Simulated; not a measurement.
# C3H5ClO: harmonic frequencies at the relaxed geometry from a Python script

The task is harmonic frequencies at the relaxed geometry, for C3H5ClO. SMILES: ClC1COC1.

Computed with an electronic-structure code through its Python package. Level of theory: Hartree-Fock/def2-SVP.

**1. The system**

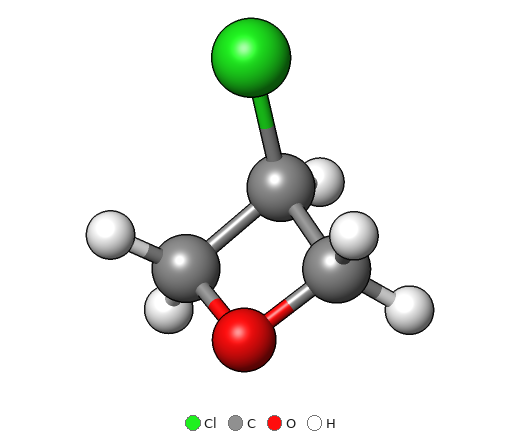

The starting structure, viewed from a chosen angle; chlorine green, carbon grey, oxygen red, hydrogen white.

No structure file is read: the coordinates are typed or built in the script.

**2. The code**

Contents of freq_c3h5clo.py:

```python
"""Vibrations of C3H5ClO."""

import warnings

import dft as az
from ase import Atoms
from ase.thermochemistry import IdealGasThermo
import numpy as np
from rdkit import Chem
from rdkit.Chem import AllChem

BASIS_SET = "def2-SVP"
XC = "hf"

warnings.simplefilter("ignore", az.DeckWarning)

# start geometry from RDKit
rd = Chem.AddHs(Chem.MolFromSmiles("ClC1COC1"))
AllChem.EmbedMolecule(rd, randomSeed=953)
AllChem.UFFOptimizeMolecule(rd)
system = az.Crystal.molecule()
for atom, xyz in zip(rd.GetAtoms(), rd.GetConformer().GetPositions()):
    system = system.atom(atom.GetSymbol(), xyz.round(5).tolist())

model = (
    system.calculation()
    .basis(gaussian=BASIS_SET)  # atom-centred Gaussian functions
    .functional(XC)  # level of theory
)
symbols = [site.symbol for site in system.cartesian_sites]
start = np.array([site.position_ang for site in system.cartesian_sites], dtype=float)
def progress(event):
    if event["event"] == "relax_step":
        row = event["data"]
        print(f"step {row['step']:3d}  E = {row['lagrangian_ev']:.6f} eV  max force {row['allowed_force_max_ev_ang']:.4f} eV/A")


data = model.relax(force_tolerance=0.003, max_steps=100).session().plan().execute(on_event=progress).report
end = np.array(data["positions_ang"])

print("bond        before    after (A)")
for i, j in [(0, 1), (1, 2), (1, 4), (1, 5), (2, 3), (2, 6), (2, 7), (3, 4), (4, 8), (4, 9)]:
    d0, d1 = (np.linalg.norm(xyz[i] - xyz[j]) for xyz in (start, end))
    print(f"{symbols[i]}{i}-{symbols[j]}{j}".ljust(10), f"{d0:8.4f} {d1:8.4f}")

# frequencies need a stationary point, so they are taken at the relaxed geometry
minimum = az.Crystal.molecule()
for symbol, xyz in zip(symbols, end):
    minimum = minimum.atom(symbol, xyz.tolist())
vibrating = minimum.calculation().basis(gaussian=BASIS_SET).functional(XC).phonons(temperatures=(200, 600, 100))
vib = vibrating.run(threads=1).report["vibrations"]
sums = vib["harmonic_sums"]
modes = [m["omega_inv_cm"] for m in sums["modes_at_gamma"] if m["rigid_motion"] == "no"]
print("frequencies (1/cm):", " ".join(f"{w:.0f}" for w in modes))
print("imaginary modes:", sum(w < 0 for w in modes), " zero-point energy:", round(sums["zero_point_energy_ev"], 4), "eV")
# rigid rotor and ideal gas, symmetry number taken as one
gas = IdealGasThermo(vib_energies=[w / 8065.544 for w in modes if w > 0], geometry="linear" if len(modes) == 3 * len(symbols) - 5 else "nonlinear",
                     atoms=Atoms(symbols, positions=end), symmetrynumber=1, spin=0.0)
print(f"H(298 K) - E = {gas.get_enthalpy(298.15, verbose=False):.4f} eV")
print(f"S(298 K, 1 bar) = {96485.33 * gas.get_entropy(298.15, 1e5, verbose=False):.1f} J/(mol K) with symmetry number 1")
```

**3. The input behind the calls**

The package turns the script's settings into the engine's input (first run):

```yaml
crystal:
  periodic: [false, false, false]
  atoms:
    - { symbol: Cl, position_ang: [1.59143, -0.31255, -1.54239] }
    - { symbol: C, position_ang: [0.73851, -0.15385, 0.01995] }
    - { symbol: C, position_ang: [-0.56751, -0.90816, 0.06193] }
    - { symbol: O, position_ang: [-1.32771, 0.27472, 0.12109] }
    - { symbol: C, position_ang: [-0.15865, 1.05744, 0.08547] }
    - { symbol: H, position_ang: [1.36828, -0.29568, 0.92476] }
    - { symbol: H, position_ang: [-0.68768, -1.50697, 0.99153] }
    - { symbol: H, position_ang: [-0.79127, -1.48146, -0.86475] }
    - { symbol: H, position_ang: [-0.03455, 1.633, 1.02913] }
    - { symbol: H, position_ang: [-0.13085, 1.69352, -0.82673] }
basis:
  gaussian:
    orbitals: def2-SVP
hamiltonian:
  xc: hf
relax:
  f_tol: 0.003
  max_steps: 100
```

**4. Running it**

The run is started by

```console
$ python freq_c3h5clo.py
```

Log:

```text
step   1  E = -17701.787484 eV  max force 1.6568 eV/A
step   2  E = -17701.975911 eV  max force 0.4637 eV/A
step   3  E = -17701.983037 eV  max force 0.1309 eV/A
step   4  E = -17701.984002 eV  max force 0.0692 eV/A
step   5  E = -17701.985236 eV  max force 0.0488 eV/A
step   6  E = -17701.987087 eV  max force 0.0998 eV/A
step   7  E = -17701.988319 eV  max force 0.1031 eV/A
step   8  E = -17701.989237 eV  max force 0.0748 eV/A
step   9  E = -17701.987508 eV  max force 0.2291 eV/A
step  10  E = -17701.989735 eV  max force 0.0145 eV/A
step  11  E = -17701.989827 eV  max force 0.0076 eV/A
step  12  E = -17701.989844 eV  max force 0.0054 eV/A
step  13  E = -17701.989845 eV  max force 0.0014 eV/A
bond        before    after (A)
Cl0-C1       1.7871   1.7797
C1-C2        1.5088   1.5313
C1-C4        1.5088   1.5313
C1-H5        1.1115   1.0848
C2-O3        1.4073   1.4100
C2-H6        1.1123   1.0904
C2-H7        1.1124   1.0903
O3-C4        1.4073   1.4100
C4-H8        1.1123   1.0904
C4-H9        1.1124   1.0903
frequencies (1/cm): 95 324 384 639 929 954 1045 1109 1158 1185 1210 1258 1289 1377 1396 1431 1521 1625 1651 3212 3222 3280 3280 3313
imaginary modes: 0  zero-point energy: 2.2868 eV
H(298 K) - E = 2.4401 eV
S(298 K, 1 bar) = 303.0 J/(mol K) with symmetry number 1
```

It took 90 s on 1 thread of Arm Neoverse V1, shared host; peak memory 0.37 GiB.

**5. What changed from run to run**

The engine's inputs for the other runs:

Run 2, against run 1:

```diff
@@ -4,10 +4,10 @@
-    - { symbol: Cl, position_ang: [1.59143, -0.31255, -1.54239] }
-    - { symbol: C, position_ang: [0.73851, -0.15385, 0.01995] }
-    - { symbol: C, position_ang: [-0.56751, -0.90816, 0.06193] }
-    - { symbol: O, position_ang: [-1.32771, 0.27472, 0.12109] }
-    - { symbol: C, position_ang: [-0.15865, 1.05744, 0.08547] }
-    - { symbol: H, position_ang: [1.36828, -0.29568, 0.92476] }
-    - { symbol: H, position_ang: [-0.68768, -1.50697, 0.99153] }
-    - { symbol: H, position_ang: [-0.79127, -1.48146, -0.86475] }
-    - { symbol: H, position_ang: [-0.03455, 1.633, 1.02913] }
-    - { symbol: H, position_ang: [-0.13085, 1.69352, -0.82673] }
+    - { symbol: Cl, position_ang: [1.741569007707078, -0.3451127321347573, -1.4313799266668634] }
+    - { symbol: C, position_ang: [0.7300438107715317, -0.15209375220344995, 0.020177815329437698] }
+    - { symbol: C, position_ang: [-0.5910936978790303, -0.9249881185511227, 0.06636695355178804] }
+    - { symbol: O, position_ang: [-1.3022735411992954, 0.2671254505906263, 0.31358168125512875] }
+    - { symbol: C, position_ang: [-0.17359388522044683, 1.082171551620416, 0.09040298029028848] }
+    - { symbol: H, position_ang: [1.3745193504450208, -0.2964527244778609, 0.8807048110673599] }
+    - { symbol: H, position_ang: [-0.6944111519450473, -1.6513850687686755, 0.8729401321959237] }
+    - { symbol: H, position_ang: [-0.8659081537948629, -1.3885338712888715, -0.8814873679700684] }
+    - { symbol: H, position_ang: [0.017422854716616278, 1.7708059404697285, 0.9139214087436558] }
+    - { symbol: H, position_ang: [-0.23627459360156464, 1.6384733247439676, -0.8452384877966505] }
@@ -19,3 +19,5 @@
-relax:
-  f_tol: 0.003
-  max_steps: 100
+phonons:
+  temperatures:
+    t_min: 200.0
+    t_max: 600.0
+    t_step: 100.0
```

Lines on the test bed's own set-up are left out of the output.

A comment line of the script is reworded here; the code is as run.

**6. Run by run**

From the records of these 2 runs:

```csv
run,kind of run,energy from run 1 (eV),SCF cycles in all,CPU time (s)
1,relaxation,0.0000,104,30
2,phonons,0.0000,225,59
```

**7. Path of the relaxation of run 1**

Relaxation path:

```csv
step,E - E(step 1) (eV),largest force component (eV/Å)
1,0.0000,1.6568
2,-0.1884,0.4637
3,-0.1956,0.1309
4,-0.1965,0.0692
5,-0.1978,0.0488
6,-0.1996,0.0998
7,-0.2008,0.1031
8,-0.2018,0.0748
9,-0.2000,0.2291
10,-0.2023,0.0145
11,-0.2023,0.0076
12,-0.2024,0.0054
13,-0.2024,0.0014
```

Step 1 is the start. Step 9 was tried and not accepted.

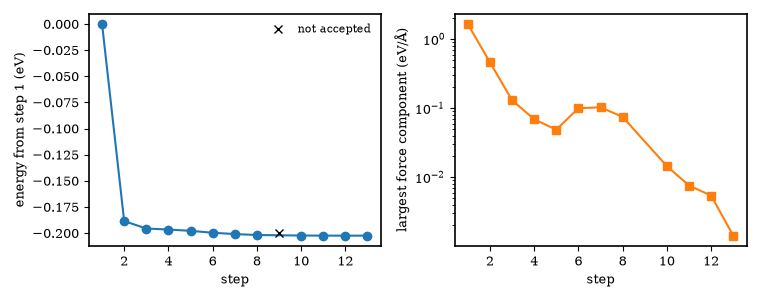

Energy and largest force along the relaxation.

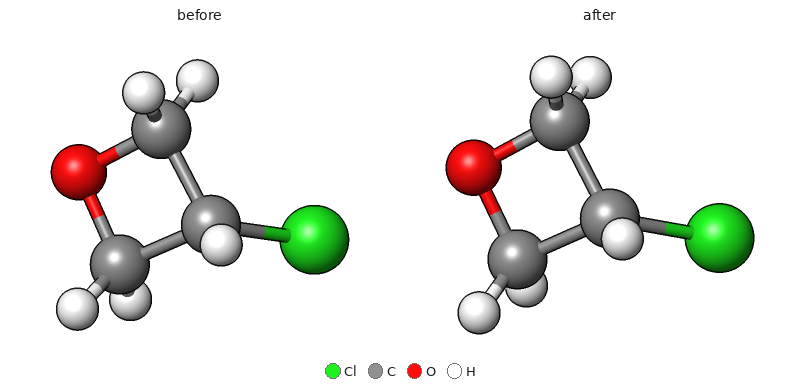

Before and after, at one scale.

Before: Bond lengths: Cl1–C2 1.787 Å, C2–C3 1.509 Å, C3–O4 1.407 Å, C2–C5 1.509 Å, O4–C5 1.407 Å, C2–H6 1.111 Å, C3–H7 1.112 Å, C3–H8 1.112 Å, C5–H9 1.112 Å, C5–H10 1.112 Å. Angles (14 of 19 angles, heavy atoms first): Cl1–C2–C3 113.1°, Cl1–C2–C5 113.1°, C3–C2–C5 83.4°, C2–C3–O4 92.8°, C3–O4–C5 91.0°, C2–C5–O4 92.8°, Cl1–C2–H6 115.5°, C3–C2–H6 113.8°, C5–C2–H6 113.8°, C2–C3–H7 112.7°, C2–C3–H8 114.1°, O4–C3–H7 111.0°, O4–C3–H8 111.1°, C2–C5–H9 112.7°.

After: Bond lengths: Cl1–C2 1.780 Å, C2–C3 1.531 Å, C3–O4 1.410 Å, C2–C5 1.531 Å, O4–C5 1.410 Å, C2–H6 1.085 Å, C3–H7 1.090 Å, C3–H8 1.090 Å, C5–H9 1.090 Å, C5–H10 1.090 Å. Angles (14 of 19 angles, heavy atoms first): Cl1–C2–C3 117.4°, Cl1–C2–C5 117.4°, C3–C2–C5 84.0°, C2–C3–O4 90.8°, C3–O4–C5 93.3°, C2–C5–O4 90.8°, Cl1–C2–H6 107.2°, C3–C2–H6 114.9°, C5–C2–H6 114.9°, C2–C3–H7 116.1°, C2–C3–H8 113.9°, O4–C3–H7 112.7°, O4–C3–H8 112.6°, C2–C5–H9 116.1°.

**8. Vibrations**

Frequencies (cm⁻¹; negative: imaginary): 95, 324, 384, 639, 929, 954, 1045, 1109, 1158, 1185, 1210, 1258, 1289, 1377, 1396, 1431, 1521, 1625, 1651, 3212, 3222, 3280, 3280, 3313.

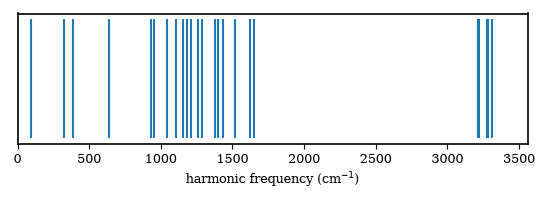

The harmonic frequencies as lines of equal height (no intensities).

**9. Summary of results**

```
                             quantity        value
                        runs compared            2
     moves of the relaxation of run 1           11
               energy gained in run 1     0.202 eV
last largest force component of run 1  0.0014 eV/Å
                    highest frequency    3313 cm⁻¹
                      imaginary modes            0
                    zero-point energy     2.287 eV
```

Run 1: After 11 moves the largest shift is 0.194 Å, of atom 4 (O). All frequencies are real, so the geometry is a minimum. The values are harmonic; measured fundamentals also hold anharmonic shifts, mostly downward for stretches. Notes:
- The frequencies are harmonic and unscaled, in a modest basis. The result belongs to the one conformer reached from this start, and soft torsions count as harmonic oscillators.
- The entropy takes a symmetry number of 1; a symmetric molecule's is lower by R ln(sigma).
